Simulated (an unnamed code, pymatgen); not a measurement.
# Powder indexing, worked

The list is the powder pattern of one crystalline phase, taken with neutrons of λ = 1.909 Å (absorption by In left out). Its formula is InFeF3.

Simulated with pymatgen: kinematic powder neutron diffraction, constant wavelength, bound coherent scattering lengths of natural elements, Lorentz factor 1/(sin² θ cos θ), nuclear scattering alone; no thermal factor. Listed are lines of intensity 2 or more between 10° and 75°.

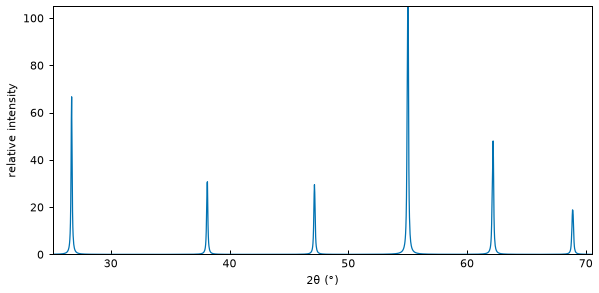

2θ in degrees (relative intensity): 26.686 (24), 26.713 (48), 38.094 (13), 38.136 (6.2), 38.138 (6.2), 38.140 (12), 47.117 (9.3), 47.154 (19), 47.194 (9.3), 54.975 (50), 55.035 (100), 62.115 (11), 62.157 (11), 62.179 (11), 62.202 (11), 62.204 (11), 62.221 (11), 68.811 (2.4), 68.867 (4.8), 68.870 (4.8), 68.895 (4.8), 68.925 (4.8), 68.932 (2.4), 68.957 (4.8)

**Task.** Index the lines, give the cell and say what the absences tell of the space group.

A cell with monoclinic axes accounts for every line: 1/d² = h²a*² + k²b*² + l²c*² + 2hl a*c* cos β*. Least squares over the listed lines gives a*² = 0.029289, b*² = 0.029286, c*² = 0.058457 and 2a*c* cos β* = 0.000135 Å⁻².

```
2θ (°)  1/d² obs     hkl  1/d² calc
26.686   0.05846     001    0.05846
26.713   0.05857     110    0.05858
38.094   0.11690  1 1 -1    0.11690
38.136   0.11714     020    0.11715
38.138   0.11716     200    0.11716
38.140   0.11717     111    0.11717
47.117   0.17534  2 0 -1    0.17534
47.154   0.17560     021    0.17560
47.194   0.17588     201    0.17588
54.975   0.23383     002    0.23383
55.035   0.23430     220    0.23430
62.115   0.29213  1 1 -2    0.29213
62.157   0.29249  2 2 -1    0.29249
62.179   0.29267     112    0.29267
62.202   0.29287     130    0.29287
62.204   0.29288     310    0.29289
62.221   0.29303     221    0.29303
68.811   0.35044  2 0 -2    0.35044
68.867   0.35094  3 1 -1    0.35094
68.870   0.35097     022    0.35097
68.895   0.35119  1 3 -1    0.35119
68.925   0.35146     131    0.35146
68.932   0.35152     202    0.35152
68.957   0.35175     311    0.35175
```

Cell: a = 5.8432 Å, b = 5.8434 Å, c = 4.1360 Å, β = 90.09°; volume 141.2 Å³. Other choices of a and c in the same plane describe the same lattice.

All indices obey h+k=2n, so the lattice is C-centred (C). The space group sets no further condition on zones or rows. Absences alone leave C2, Cm and C2/m; intensities must choose among them.

In the model, 2 formula units of InFeF3 fill the cell, 14.1 Å³ a site, density 5.35 g/cm³.

The structure behind the pattern is InFeF3 in Cm (no. 8):

| site | atom | x | y | z |
| --- | --- | --- | --- | --- |
| 2a | In | 0.0026 | 0 | 0.9857 |
| 2a | Fe | 0.5024 | 0 | 0.4856 |
| 4b | F | 0.2524 | 0.7500 | 0.4856 |
| 2a | F | 0.5023 | 0 | 0.9856 |

A made-up structure: cell and coordinates come from a PBEsol relaxation of a made-up starting structure.

What the underlying runs cost (InFeF3), all on 4 threads of Arm Neoverse V2, shared host:

| program | run | level | atoms | k-mesh | cutoff | wall time |
| --- | --- | --- | --- | --- | --- | --- |
| pymatgen | neutron powder pattern | – | – | – | – | 1.1 s |
| unnamed code | cell relaxation | PBEsol, spin-polarised | 5 | 7×7×7 | 420 eV | 2.5 min |

[Logs are printed without paths, hosts, clocks, repeated set-up lines and the standing remarks that a program may print on its own settings, such as how far it seeks lower states.]

[A formula made up here can match a known compound.]
